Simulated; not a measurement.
# Layer-resolved density of states of K/Pb(100)

The density of states of K/Pb(100), projected onto the atoms of each layer (PBE, 5 × 5 k-points in the plane). Symbols along the top name the layers, the dashed line is the Fermi level. The brightest or darkest 1 % of values share one colour.

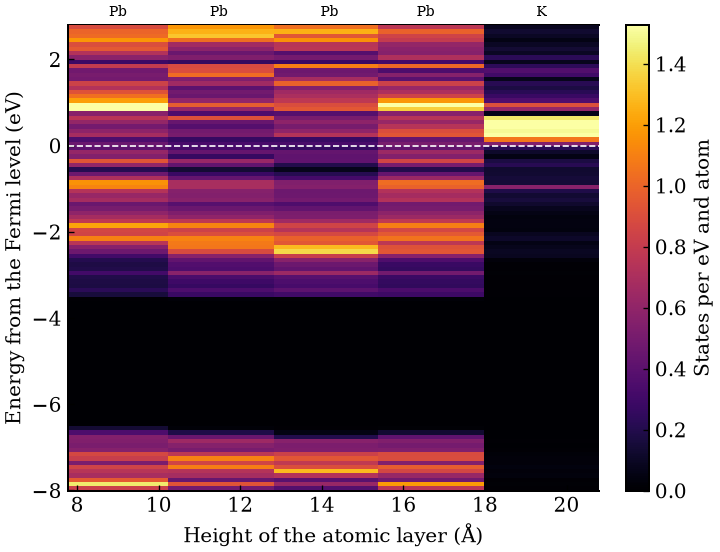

Within 1 eV of the Fermi level the Pb layers at 9.0 and 16.5 Å have the most states, 0.74 per eV and atom, and the Pb layers at 11.5 and 14.2 Å the fewest, 0.46. There is one K atom to 49.0 Å² of surface. K sits on the upper face alone, at bridge sites; whether it would rather sit elsewhere isn't told here. The lower face is bare. Only some of the empty bands were computed, so the map stops below the last of them and may lack states near its top. Spin–orbit coupling is left out.

The run (relaxation of atoms and DOS, PBE, KPb16, 17 atoms, k-mesh 5×5×1, cutoff 420 eV) took 6 min on 4 threads of Arm Neoverse V1, shared host.
